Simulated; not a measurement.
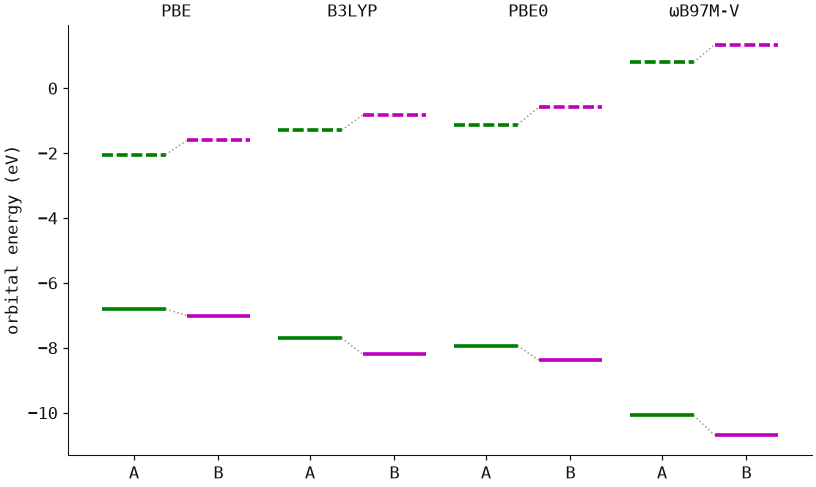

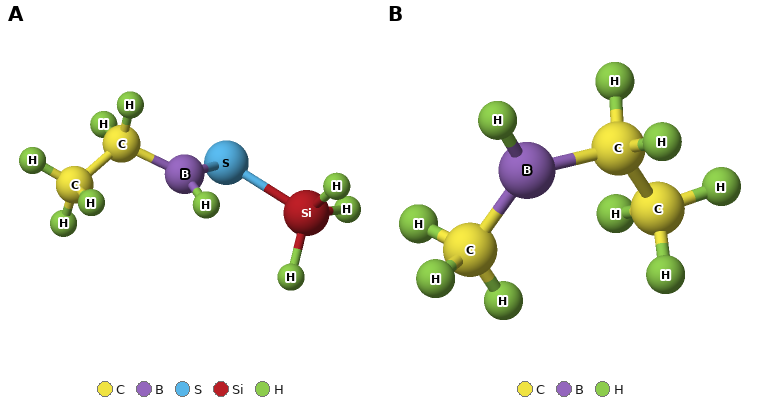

One change: A, C₂H₉BSSi (SMILES CCBS[SiH3]), becomes B, C₃H₉B (SMILES CBCC). SiH₃S (bound through S) on B is replaced by CH₃. HOMO (solid) and LUMO (dashed) computed in def2-TZVPP at PBE0-D4/def2-TZVP geometries, both minima by their frequencies, gas phase. Empty levels above zero depend strongly on the basis.

Question: What does the change do to HOMO and LUMO?

Answer: PBE: the HOMO falls by 0.20 eV, the LUMO rises by 0.44 eV, and the separation goes from 4.75 to 5.40 eV. B3LYP: the HOMO falls by 0.51 eV, the LUMO rises by 0.48 eV, and the separation goes from 6.39 to 7.38 eV. PBE0: the HOMO falls by 0.45 eV, the LUMO rises by 0.54 eV, and the separation goes from 6.81 to 7.80 eV. ωB97M-V: the HOMO falls by 0.62 eV, the LUMO rises by 0.55 eV, and the separation goes from 10.88 to 12.04 eV.

Question: Do the functionals agree on the effect?

Answer: They agree on the direction for both levels; the HOMO shift lies between −0.62 and −0.20 eV and the LUMO shift between 0.44 and 0.55 eV, while the separations themselves differ by up to 6.6 eV between functionals.

Known limits of this run: one conformer of each flexible molecule.
